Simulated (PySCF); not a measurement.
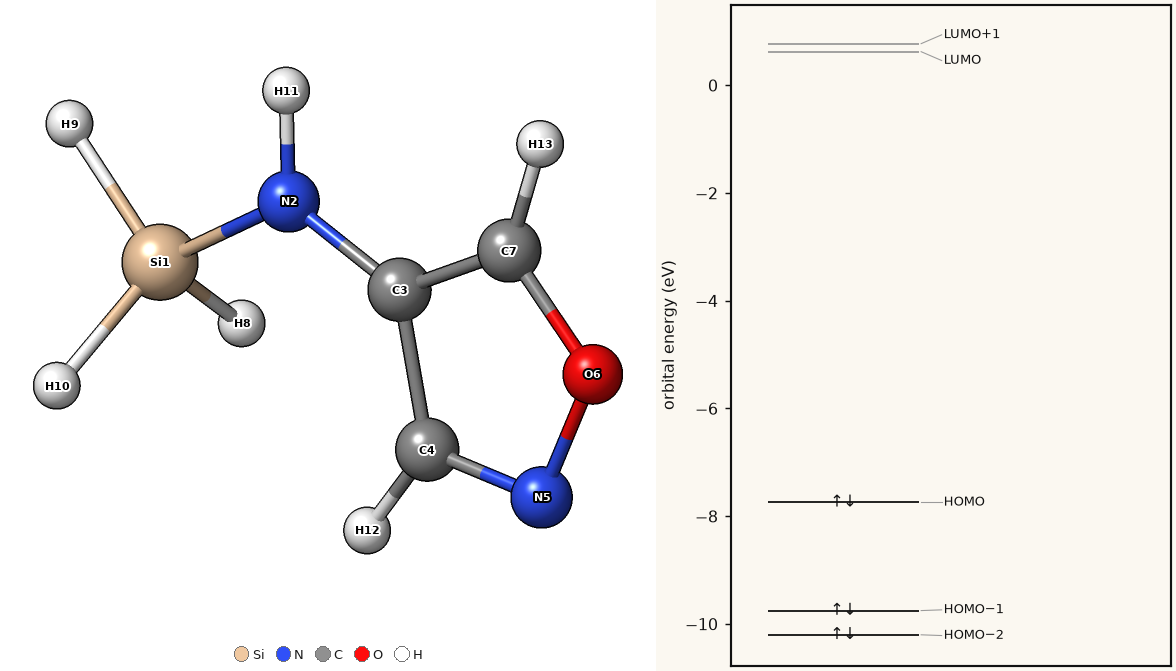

C₃H₆N₂OSi, SMILES [SiH3]Nc1cnoc1. Kohn-Sham orbital energies near the frontier, CAM-B3LYP/def2-SVPD with PySCF, at a PBE0-D3(BJ)/def2-SVP geometry (no frequency check), isolated molecule; empty levels in grey, levels within 0.03 eV side by side.

Where do the frontier orbitals lie?

Answer. HOMO at −7.74 eV, LUMO at 0.62 eV, 8.37 eV apart.

How far below the HOMO does the next level lie?

Answer. 2.01 eV.

Caveats: one conformer of a flexible molecule; empty levels above zero depend strongly on the basis.

The TDDFT CAM-B3LYP/def2-SVPD run behind this (13 atoms in its input) took 85 s of wall time on one thread of Intel Xeon at 2.5 GHz, with a peak memory of 0.94 GiB. The host was shared, so the time is rough.
